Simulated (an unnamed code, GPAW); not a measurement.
# Screening of a field by O/Pb(111)

Wanted: the out-of-plane polarisability of O/Pb(111).

Main program and level: GPAW 26.7.0 and the unnamed code; unnamed-code plane waves; slab in vacuum with a dipole correction, relaxation, in the first sound run; inputs show where later runs differ.

### 1. The starting structure

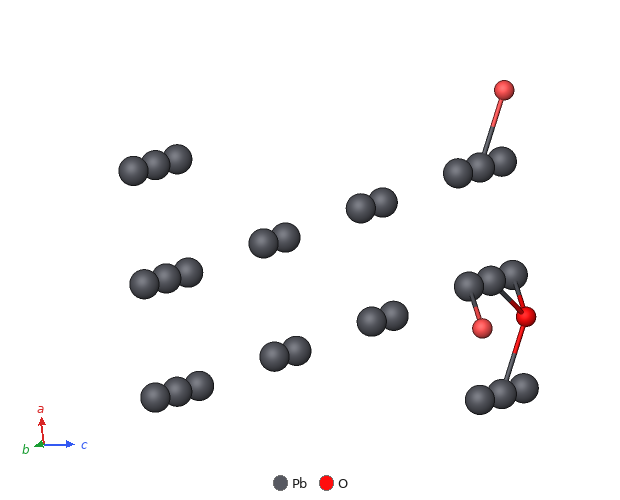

The starting structure, seen from the side, with the c axis across the page (lead dark grey, oxygen red). Some periodic images of atoms are drawn too.

The cell holds 17 atoms: 16 Pb and 1 O. Cell: a = 7.000 Å, b = 7.000 Å, c = 23.214 Å, α = 90.0°, β = 90.0°, γ = 60.0°. Vacuum lies along c.

### 2. Relaxing the atoms

The atoms are relaxed first, since the surface dipole, and with it the work function, follows the positions of the outer layers. The lowest 8 atoms are held at bulk positions and keep their forces.

input.yaml

```yaml
crystal:
  lattice:
    - [7.0003571337, 0.0, 0.0]
    - [3.5001785669, 6.0624871134, 0.0]
    - [0.0, 0.0, 23.2144712849]
  atoms:
    - { symbol: Pb, position: [0.0, 0.0, 0.3015360511] }
    - { symbol: Pb, position: [0.1666666667, 0.1666666666, 0.424643909] }
    - { symbol: Pb, position: [0.3333333334, 0.3333333334, 0.5477517669] }
    - { symbol: Pb, position: [0.0, 0.0, 0.6708596249] }
    - { symbol: Pb, position: [0.0, 0.5, 0.3015360511] }
    - { symbol: Pb, position: [0.1666666667, 0.6666666666, 0.424643909] }
    - { symbol: Pb, position: [0.3333333334, 0.8333333334, 0.5477517669] }
    - { symbol: Pb, position: [0.0, 0.5, 0.6708596249] }
    - { symbol: Pb, position: [0.5, 0.0, 0.3015360511] }
    - { symbol: Pb, position: [0.6666666666, 0.1666666666, 0.424643909] }
    - { symbol: Pb, position: [0.8333333334, 0.3333333334, 0.5477517669] }
    - { symbol: Pb, position: [0.5, 0.0, 0.6708596249] }
    - { symbol: Pb, position: [0.5, 0.5, 0.3015360511] }
    - { symbol: Pb, position: [0.6666666666, 0.6666666666, 0.424643909] }
    - { symbol: Pb, position: [0.8333333334, 0.8333333334, 0.5477517669] }
    - { symbol: Pb, position: [0.5, 0.5, 0.6708596249] }
    - { symbol: O, position: [0.3333333333, 0.3333333333, 0.6984639489] }
kpoints:
  mp_grid: { grid: [5, 5, 1] }
hamiltonian:
  xc: pbe
scf:
  occupations: { method: fermi_dirac, width: 0.1 }
efield:
  axis: 3
  dipole_correction: true
  ramp_width: 0.05
relax:
  f_tol: 0.02
  max_steps: 60
  constraints: [{ sites: [0, 1, 4, 5, 8, 9, 12, 13] }]
output:
  write_potential: true
  write_density: true
  volumetric_format: npy
```

Started as:

```bash
$ dft run input.yaml --threads 4 --pin off --max-ram 8192MiB --backend cpu --events-out ev --progress --plain --runs-dir out
```

Numbers of over 12 decimals in the logs are rounded to 6 here.

The program printed:

```text
Engine: dft, aarch64-unknown-linux-gnu
Pseudopotentials: kind: paw
Pseudopotential: Pb, paw, valence charge 14, recommended cutoff 420 eV (normal), Pb.paw
Pseudopotential: O, paw, valence charge 6, recommended cutoff 420 eV (normal), O.paw
Functional definition: PBE
  parameter kappa = 0.804
  parameter beta = 0.066725
  exchange = pbe_x(kappa = kappa, mu = beta*pi^2/3)
  correlation = pbe_c(beta = beta)
Crystal: 17 atoms, lattice volume = 985.212 Å³
Basis set: ecut = 420 eV, 19319 PW (Γ), exchange–correlation on 96×96×320 points (8 copies of the dense FFT grid, shifted against one another)
Bands: 138, of which v1, the nominal top of the filled ones, is band 115 counted from 1 (114 counted from 0)
Symmetry: 6 space group operations
Space group: P3m1 (ITA 156), of the structure as read, at distance tolerance 1.0e-4 Å
k-points: 5 of 25 (time reversal used)
Non-local potential: Pb, projectors of the file, l = 0: 2, l = 1: 2, l = 2: 2, l = 3: 2
Non-local potential: O, projectors of the file, l = 0: 2, l = 1: 2, l = 2: 1
PAW form: soft (Blöchl's): semilocal exchange-correlation on the pseudo side does not see the compensation charge
PAW one-centre angular grid: Pb, 590 points (default); XC on 64 Gauss nodes
PAW one-centre angular grid: O, 110 points (default); XC on 64 Gauss nodes
Initial density: superposition of atomic densities (neutral atoms: chi_scale 0, normalization atom), corrected by the library's trained network
Initial wavefunctions: pseudopotential atomic-orbital guess
Functional: x = pbe(κ = 0.804, μ = 0.219515), c = pbe(β = 0.066725)
SCF iter   1: F=—  HF=-191067.229899 eV  |F-HF|=—  |Δ(HF+E_count)|=         —  Δρ=1.65e-3  dr2=3.45e-1  ethr=1.77e-3  p=0.035 e·Å  D=6.50e-3 V/Å  ΔV_dip=-0.15 eV  dr2_dipole=2.12e-1  V_vac-E_F(+/−)=3.59/3.74 eV  ⟨swp⟩=8.0  Hψ=3286  notcnv=0  defer=4
efield: sawtooth ramp at fractional position 0.9750 (placed from the atoms, in the widest stretch of the axis that holds none; the zero of the levels goes with the place), width 0.0500; the density the first Hamiltonian is built on has a dipole p = 0.035 e·Å; the dipole correction subtracts the counter field D = 6.50e-3 V/Å, which shifts the + side's vacuum level by -0.15 eV against the − side's; the planar-averaged density in the ramp window peaks in size at 3.4e-5 e/Å³
preconditioner: auto → LDOS  [metal: Δε(μ)=0.094 eV  Ē_g=15.593 eV  σ=0.100 eV  W_gap=0.23  n_scr=164 (ndim 8)  ℏωp=17.9 eV  f_vac=0.460  D(μ)=7.60/eV (n_scr^D=38)  β→1.0]
SCF iter   2: F=—  HF=-191067.218460 eV  |F-HF|=—  |Δ(HF+E_count)|=   1.14e-2  Δρ=1.02e-3  dr2=3.17e-2  ethr=1.50e-4  p=-0.011 e·Å  D=-1.97e-3 V/Å  ΔV_dip=0.05 eV  dr2_dipole=1.62e-2  V_vac-E_F(+/−)=3.81/3.77 eV  ⟨swp⟩=2.6  Hψ=990  notcnv=0  defer=8
SCF iter   3: F=—  HF=-191067.215417 eV  |F-HF|=—  |Δ(HF+E_count)|=   3.04e-3  Δρ=4.54e-4  dr2=4.62e-3  ethr=1.38e-5  p=0.010 e·Å  D=1.88e-3 V/Å  ΔV_dip=-0.04 eV  dr2_dipole=1.20e-3  V_vac-E_F(+/−)=3.75/3.79 eV  ⟨swp⟩=2.0  Hψ=1294  notcnv=0  defer=8
SCF iter   4: F=—  HF=-191067.214557 eV  |F-HF|=—  |Δ(HF+E_count)|=   8.61e-4  Δρ=7.32e-5  dr2=1.10e-4  ethr=2.01e-6  p=0.008 e·Å  D=1.41e-3 V/Å  ΔV_dip=-0.03 eV  dr2_dipole=3.26e-5  V_vac-E_F(+/−)=3.76/3.80 eV  ⟨swp⟩=2.0  Hψ=1260  notcnv=0  defer=7
SCF iter   5: F=—  HF=-191067.214576 eV  |F-HF|=—  |Δ(HF+E_count)|=   1.92e-5  Δρ=2.85e-5  dr2=1.24e-5  ethr=4.76e-8  p=0.008 e·Å  D=1.44e-3 V/Å  ΔV_dip=-0.03 eV  dr2_dipole=8.67e-9  V_vac-E_F(+/−)=3.77/3.80 eV  ⟨swp⟩=2.0  Hψ=1265  notcnv=0  defer=7
SCF iter   6: F=-191067.214577 eV  HF=-191067.214577 eV  |F-HF|=1.02e-7  |Δ(HF+E_count)|=   6.92e-7  Δρ=6.91e-6  dr2=6.35e-7  ethr=4.35e-9  p=0.008 e·Å  D=1.46e-3 V/Å  ΔV_dip=-0.03 eV  dr2_dipole=1.60e-8  V_vac-E_F(+/−)=3.77/3.80 eV  ⟨swp⟩=13.0  Hψ=7099  notcnv=0
SCF 1 converged in 6 iterations: F = -191067.214577 eV  dr2 = 6.35e-7
  greatest PAW one-centre occupation: 0.980 electrons in one spin orbital (limit 2), on the Pb atom at site 11 (counted from 0), in its partial waves of l = 2
relax step   1: F+E_penalty+E_count = -191067.21457684 eV  Δ(F+E_penalty+E_count) = +0.000e0 eV  max|allowed force component| = 1.748e0 eV/Å  Δτ_max = 0.0000 Å  (6 SCF iters, dr2 threshold 1.00e-5 eV, accepted)
Initial density: handed on by an earlier stage of this run
Initial wavefunctions: those handed on with the density
iter 1 solved again at ethr=8.18e-5 eV; its pass at ethr=3.10e-3 eV (dr2=1.88e-1 eV) is discarded
SCF iter   1: F=—  HF=-191067.560858 eV  |F-HF|=—  |Δ(HF+E_count)|=         —  Δρ=4.05e-3  dr2=1.91e-1  ethr=8.18e-5  p=0.008 e·Å  D=1.46e-3 V/Å  ΔV_dip=-0.03 eV  dr2_dipole=3.15e-2  V_vac-E_F(+/−)=3.76/3.79 eV  ⟨swp⟩=1.4  Hψ=3031  notcnv=0  defer=5
efield: sawtooth ramp at fractional position 0.9750 (handed on by an earlier solve), width 0.0500; the density the first Hamiltonian is built on has a dipole p = 0.008 e·Å; the dipole correction subtracts the counter field D = 1.46e-3 V/Å, which shifts the + side's vacuum level by -0.03 eV against the − side's; the planar-averaged density in the ramp window peaks in size at 3.1e-6 e/Å³
preconditioner: auto → LDOS  [metal: Δε(μ)=0.035 eV  Ē_g=15.526 eV  σ=0.100 eV  W_gap=0.09  n_scr=164 (ndim 8)  ℏωp=17.9 eV  f_vac=0.455  D(μ)=6.96/eV (n_scr^D=26)  β→1.0]
SCF iter   2: F=—  HF=-191067.541093 eV  |F-HF|=—  |Δ(HF+E_count)|=   1.98e-2  Δρ=2.22e-3  dr2=7.63e-2  ethr=8.18e-5  p=-0.058 e·Å  D=-1.06e-2 V/Å  ΔV_dip=0.25 eV  dr2_dipole=1.34e-2  V_vac-E_F(+/−)=4.01/3.76 eV  ⟨swp⟩=2.2  Hψ=1361  notcnv=0  defer=5
SCF iter   3: F=—  HF=-191067.523862 eV  |F-HF|=—  |Δ(HF+E_count)|=   1.72e-2  Δρ=5.38e-4  dr2=6.01e-3  ethr=3.32e-5  p=-0.021 e·Å  D=-3.90e-3 V/Å  ΔV_dip=0.09 eV  dr2_dipole=4.47e-4  V_vac-E_F(+/−)=3.86/3.77 eV  ⟨swp⟩=2.0  Hψ=1330  notcnv=0  defer=8
SCF iter   4: F=—  HF=-191067.522869 eV  |F-HF|=—  |Δ(HF+E_count)|=   9.93e-4  Δρ=1.24e-4  dr2=1.82e-4  ethr=2.61e-6  p=-0.024 e·Å  D=-4.49e-3 V/Å  ΔV_dip=0.10 eV  dr2_dipole=5.00e-6  V_vac-E_F(+/−)=3.87/3.77 eV  ⟨swp⟩=2.0  Hψ=1262  notcnv=0  defer=8
SCF iter   5: F=-191067.522890 eV  HF=-191067.522889 eV  |F-HF|=2.35e-7  |Δ(HF+E_count)|=   2.01e-5  Δρ=3.23e-5  dr2=1.19e-5  ethr=4.35e-8  p=-0.024 e·Å  D=-4.43e-3 V/Å  ΔV_dip=0.10 eV  dr2_dipole=3.38e-7  V_vac-E_F(+/−)=3.87/3.77 eV  ⟨swp⟩=11.8  Hψ=7066  notcnv=0
SCF 2 converged in 5 iterations: F = -191067.522890 eV  dr2 = 1.19e-5
  greatest PAW one-centre occupation: 0.980 electrons in one spin orbital (limit 2), on the Pb atom at site 7 (counted from 0), in its partial waves of l = 2
[...]
relax step   5: F+E_penalty+E_count = -191067.60413421 eV  Δ(F+E_penalty+E_count) = +1.549e-3 eV  max|allowed force component| = 6.855e-2 eV/Å  Δτ_max = 0.1014 Å  (7 SCF iters, rejected (line search))
[...]
relax step   6: F+E_penalty+E_count = -191067.60886425 eV  Δ(F+E_penalty+E_count) = -3.181e-3 eV  max|allowed force component| = 1.926e-2 eV/Å  Δτ_max = 0.0493 Å  (6 SCF iters, accepted)
SCF iter   1: F=—  HF=-191067.610413 eV  |F-HF|=—  |Δ(HF+E_count)|=         —  Δρ=6.73e-4  dr2=3.56e-3  ethr=7.15e-6  p=-0.068 e·Å  D=-1.25e-2 V/Å  ΔV_dip=0.29 eV  dr2_dipole=8.85e-5  V_vac-E_F(+/−)=4.07/3.78 eV  ⟨swp⟩=3.6  Hψ=1725  notcnv=0  defer=9
efield: sawtooth ramp at fractional position 0.9750 (handed on by an earlier solve), width 0.0500; the density the first Hamiltonian is built on has a dipole p = -0.068 e·Å; the dipole correction subtracts the counter field D = -1.25e-2 V/Å, which shifts the + side's vacuum level by +0.29 eV against the − side's; the planar-averaged density in the ramp window peaks in size at 2.7e-6 e/Å³
preconditioner: auto → LDOS  [metal: Δε(μ)=0.060 eV  Ē_g=15.520 eV  σ=0.100 eV  W_gap=0.15  n_scr=164 (ndim 8)  ℏωp=17.9 eV  f_vac=0.451  D(μ)=7.94/eV (n_scr^D=38)  β→1.0]
SCF iter   2: F=—  HF=-191067.609574 eV  |F-HF|=—  |Δ(HF+E_count)|=   8.39e-4  Δρ=2.15e-4  dr2=7.77e-4  ethr=1.55e-6  p=-0.074 e·Å  D=-1.36e-2 V/Å  ΔV_dip=0.32 eV  dr2_dipole=2.05e-7  V_vac-E_F(+/−)=4.10/3.78 eV  ⟨swp⟩=3.0  Hψ=1396  notcnv=0  defer=9
SCF iter   3: F=—  HF=-191067.609436 eV  |F-HF|=—  |Δ(HF+E_count)|=   1.38e-4  Δρ=8.84e-5  dr2=1.29e-4  ethr=3.38e-7  p=-0.072 e·Å  D=-1.32e-2 V/Å  ΔV_dip=0.31 eV  dr2_dipole=2.50e-5  V_vac-E_F(+/−)=4.09/3.78 eV  ⟨swp⟩=2.0  Hψ=1262  notcnv=0  defer=9
SCF iter   4: F=—  HF=-191067.609418 eV  |F-HF|=—  |Δ(HF+E_count)|=   1.78e-5  Δρ=1.34e-5  dr2=4.92e-6  ethr=5.60e-8  p=-0.072 e·Å  D=-1.32e-2 V/Å  ΔV_dip=0.31 eV  dr2_dipole=1.15e-6  V_vac-E_F(+/−)=4.09/3.78 eV  ⟨swp⟩=2.0  Hψ=1257  notcnv=0  defer=9
SCF iter   5: F=—  HF=-191067.609452 eV  |F-HF|=—  |Δ(HF+E_count)|=   3.41e-5  Δρ=6.59e-6  dr2=4.16e-7  ethr=2.14e-9  p=-0.072 e·Å  D=-1.32e-2 V/Å  ΔV_dip=0.31 eV  dr2_dipole=1.13e-8  V_vac-E_F(+/−)=4.09/3.78 eV  ⟨swp⟩=2.2  Hψ=1278  notcnv=0  defer=9
SCF iter   6: F=-191067.609453 eV  HF=-191067.609453 eV  |F-HF|=7.20e-8  |Δ(HF+E_count)|=   4.61e-7  Δρ=1.37e-6  dr2=2.10e-8  ethr=4.35e-11  p=-0.072 e·Å  D=-1.32e-2 V/Å  ΔV_dip=0.31 eV  dr2_dipole=9.87e-10  V_vac-E_F(+/−)=4.09/3.78 eV  ⟨swp⟩=10.6  Hψ=5578  notcnv=0
SCF 7 converged in 6 iterations: F = -191067.609453 eV  dr2 = 2.10e-8
relax step   7: F+E_penalty+E_count = -191067.60945280 eV  Δ(F+E_penalty+E_count) = -5.885e-4 eV  max|allowed force component| = 2.229e-3 eV/Å  Δτ_max = 0.0360 Å  (6 SCF iters, accepted)
NSCF: frozen V_eff on 5 k-points
the band table was solved once a step of the walk had ended and its energy, with any forces and stress, was formed, with the checks that follow a solve (3043 applications of the Hamiltonian). They found nothing against the state; the energy, forces and stress were not computed again (output.eigenvalues in the input reference)
WARN: The output density's exchange-correlation potential varies sharply where the density is thin. Do not read a vacuum level from v_tot or v_xc, or from such a field of the output density. On a cell that repeats whose density bears no net charge and no dipole along the vacuum's axis use v_es (v_loc + v_h of the components); under efield.dipole_correction with no amplitude use v_es + v_field, which holds any externa [...]
SCF converged after 6 iterations
Free energy (F): -191067.609453 eV
Harris-Foulkes:  -191067.609453 eV  (|F-HF|=7.20e-8)
Internal energy: -191067.340979 eV  (E = F + TS)
E sigma→0 (E₀):  -191067.475216 eV
Entropy (-TS):   -0.268474 eV (-15.793 meV/atom)
Fermi energy:    3.496052 eV
Dipole field:    D = -0.013214 V/Å  (p = -0.071944 e·Å, saw-weighted, corrected)
Work function:   Φ+ = 4.0855 eV   Φ− = 3.7787 eV
Levels:          The Fermi level and band energies are counted from a zero that moves with the ramp; work functions are not
--- Per-component energies (eV) ---
  E_band       = -2280.689360
  E_kinetic    = 4789.137511
  E_local      = -125247.948553  (includes V_loc(G=0)·N_el)
  E_nonlocal   = 5641.924985
  E_hartree    = 60067.155734
  E_xc         = -3600.757207
  E_vxc        = -2206.411799  (∫ρ·V_xc dr)
  E_paw        = -166646.907941  (= ΣΔE_a)
  E_vpaw       = -5391.359899  (= ΣTr[D̂ρ^β])
  E_aug_tail   = 0.003088  (compensation charges beyond the density's cutoff)
  E_efield     = 0.000475  (sawtooth field / dipole correction)
  E_vefield    = -0.337077  (∫n·V_field dr)
  E_ewald      = 33930.050929
  E_smearing   = -0.268474  (= −TS)
  E_closure    = -0.000000  (closes the sum)
  Σ components = -191067.609453   (vs F -191067.609453, Δ=0.00e0)
--- Forces (eV/Å), atoms counted from 1 ---
  atom   1  Pb     0.00000000    -0.00000000     0.01599292
  atom   2  Pb    -0.01064104    -0.00614361    -0.01777498
  atom   3  Pb     0.00000000    -0.00000000     0.00124918
  atom   4  Pb    -0.00000000    -0.00000000    -0.00169584
  atom   5  Pb    -0.03508723     0.02025762     0.03910338
  atom   6  Pb     0.00000000     0.01228721    -0.01777498
  atom   7  Pb    -0.00099541     0.00057470     0.00061464
  atom   8  Pb     0.00193073    -0.00111471     0.00079534
  atom   9  Pb    -0.00000000    -0.04051524     0.03910338
  atom  10  Pb     0.01064104    -0.00614361    -0.01777498
  atom  11  Pb    -0.00000000    -0.00114940     0.00061464
  atom  12  Pb     0.00000000     0.00222941     0.00079534
  atom  13  Pb     0.03508723     0.02025762     0.03910338
  atom  14  Pb    -0.00000000    -0.00000000    -0.08279666
  atom  15  Pb     0.00099541     0.00057470     0.00061464
  atom  16  Pb    -0.00193073    -0.00111471     0.00079534
  atom  17  O      0.00000000     0.00000000    -0.00096860
  max |Σ_I F_I| component: 3.89e-6 eV/Å
--- Band table (eV; the first three rows and the last of 5) ---
  k-point 0: bands = [... 111 lower, 1.8882, 2.0878, 3.1619, 4.3355, 4.3355, 4.3780, 4.4577, 4.6762, ... 19 higher]
  k-point 1: bands = [... 111 lower, 2.2370, 2.3293, 3.2903, 3.5264, 3.9569, 4.0727, 4.5607, 4.7935, ... 19 higher]
  k-point 2: bands = [... 111 lower, 2.7945, 2.9668, 3.2104, 3.3157, 3.6862, 4.0640, 4.1691, 4.1709, ... 19 higher]
  k-point 4: bands = [... 111 lower, 2.8717, 3.1320, 3.2179, 3.4686, 3.5807, 3.7072, 3.8575, 3.9605, ... 19 higher]
--- Relaxed structure (7 steps of the walk, 6 accepted, 0 SCFs on fresh bases) ---
  F+E_penalty+E_count = -191067.60945280 eV   max|allowed force component| = 2.229e-3 eV/Å
  atoms:
    - { symbol: Pb, position: [2.1512972102730916e-17, -1.3061447348317426e-17, 0.3015360511] }
    - { symbol: Pb, position: [0.166667, 0.166667, 0.424644] }
    - { symbol: Pb, position: [0.333333, 0.333333, 0.551388] }
    - { symbol: Pb, position: [2.1512972102730916e-17, -1.3061447348317424e-17, 0.673461] }
    - { symbol: Pb, position: [1.1102230246251565e-16, 0.5, 0.3015360511] }
    - { symbol: Pb, position: [0.166667, 0.666667, 0.424644] }
    - { symbol: Pb, position: [0.329884, 0.835058, 0.551719] }
    - { symbol: Pb, position: [-0.00649318, 0.503247, 0.680616] }
    - { symbol: Pb, position: [0.5, -1.3061447348317426e-17, 0.3015360511] }
    - { symbol: Pb, position: [0.666667, 0.166667, 0.424644] }
    - { symbol: Pb, position: [0.835058, 0.329884, 0.551719] }
    - { symbol: Pb, position: [0.503247, -0.00649318, 0.680616] }
    - { symbol: Pb, position: [0.500000, 0.500000, 0.3015360511] }
    - { symbol: Pb, position: [0.666667, 0.666667, 0.424644] }
    - { symbol: Pb, position: [0.835058, 0.835058, 0.551719] }
    - { symbol: Pb, position: [0.503247, 0.503247, 0.680616] }
    - { symbol: O, position: [0.333333, 0.333333, 0.721004] }
```

It took 4 min on 4 threads of Arm Neoverse N1, shared host; peak memory 2.7 GiB; 16 min of CPU time.

Step by step:

```csv
step,energy less that of the first step (eV),largest force component (eV/Å)
1,0.0000,1.7480
2,-0.3083,0.4659
3,-0.3660,0.2569
4,-0.3911,0.0487
5,-0.3896,0.0685
6,-0.3943,0.0193
7,-0.3949,0.0022
```

Relaxation step 5 was tried and not accepted.

Forces are held to the 6 operations that the run works with; a distortion that breaks them can't arise in this run.

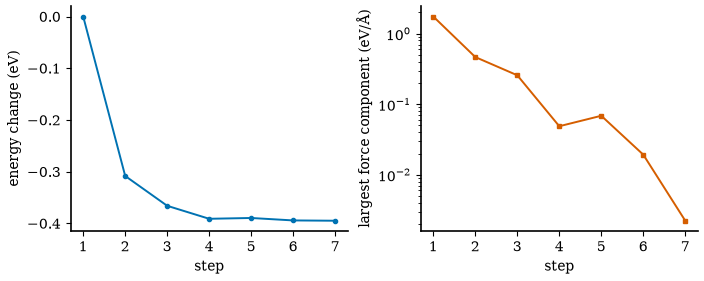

Energy and largest force along the relaxation.

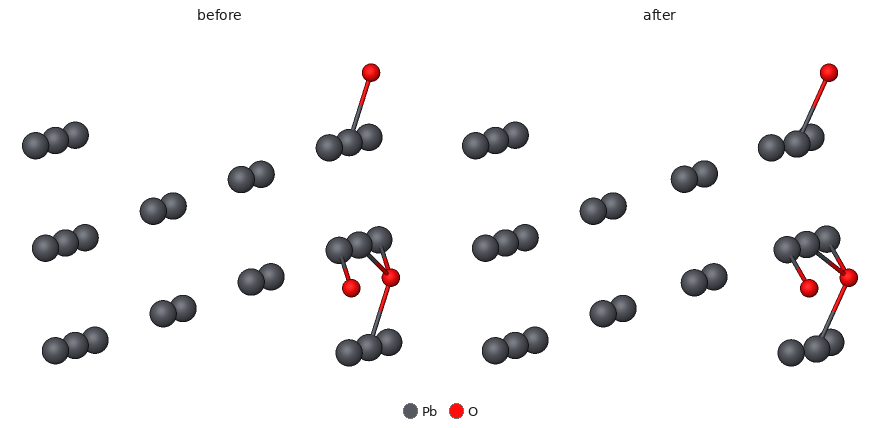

The structure before and after the relaxation, drawn at the same scale.

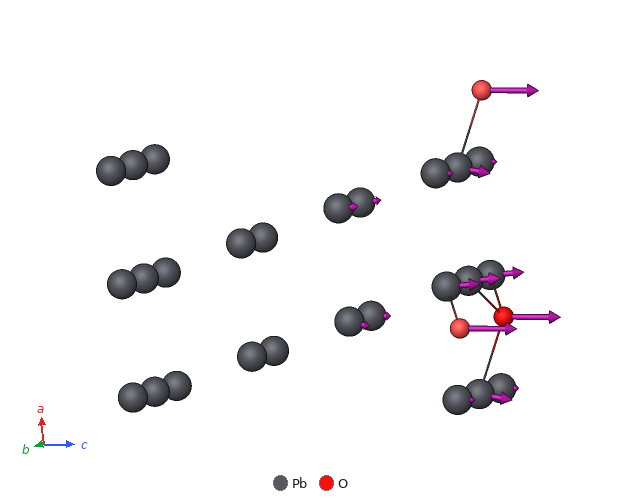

Displacements in the relaxation, exaggerated; the longest in the cell stands for 0.52 Å. Some periodic images of atoms are drawn too.

The atoms that moved most (Å):

```csv
atom,dx,dy,dz,length
O17,0.000,0.000,0.523,0.523
Pb16,0.034,0.020,0.226,0.230
Pb12,0.000,-0.039,0.226,0.230
Pb8,-0.034,0.020,0.226,0.230
Pb7,-0.018,0.010,0.092,0.094
Pb11,0.000,-0.021,0.092,0.094
Pb15,0.018,0.010,0.092,0.094
Pb3,0.000,0.000,0.084,0.084
```

Final coordinates:

```cif
data_structure
_symmetry_space_group_name_H-M 'P 1'
_symmetry_Int_Tables_number 1
_cell_length_a 7.0004
_cell_length_b 7.0004
_cell_length_c 23.2145
_cell_angle_alpha 90.000
_cell_angle_beta 90.000
_cell_angle_gamma 60.000
_cell_volume 985.21
loop_
_atom_site_label
_atom_site_type_symbol
_atom_site_fract_x
_atom_site_fract_y
_atom_site_fract_z
_atom_site_occupancy
Pb1 Pb 0.00000 0.00000 0.30154 1
Pb2 Pb 0.16667 0.16667 0.42464 1
Pb3 Pb 0.33333 0.33333 0.55139 1
Pb4 Pb 0.00000 0.00000 0.67346 1
Pb5 Pb 0.00000 0.50000 0.30154 1
Pb6 Pb 0.16667 0.66667 0.42464 1
Pb7 Pb 0.32988 0.83506 0.55172 1
Pb8 Pb 0.99351 0.50325 0.68062 1
Pb9 Pb 0.50000 0.00000 0.30154 1
Pb10 Pb 0.66667 0.16667 0.42464 1
Pb11 Pb 0.83506 0.32988 0.55172 1
Pb12 Pb 0.50325 0.99351 0.68062 1
Pb13 Pb 0.50000 0.50000 0.30154 1
Pb14 Pb 0.66667 0.66667 0.42464 1
Pb15 Pb 0.83506 0.83506 0.55172 1
Pb16 Pb 0.50325 0.50325 0.68062 1
O17 O 0.33333 0.33333 0.72100 1
```

Numbers from this step:

```
free energy             : -191067.6095 eV
smearing term TS        : 0.2685 eV
symmetry operations     : 6
upper work function     : 4.086 eV
lower work function     : 3.779 eV
dipole along the normal : -0.07194 e·Å
dipole field            : -0.01321 V/Å
vacuum level above      : 7.582 eV
vacuum level below      : 7.275 eV
```

(Continued in part 2 of 3.)

[Logs are printed without paths, hosts, clocks, repeated set-up lines and the standing remarks that a program may print on its own settings, such as how far it seeks lower states.]

[Hosts, paths, dates, database ids (printed as entryN), source tags and the programs' standing remarks are cut or masked in the printed files.]
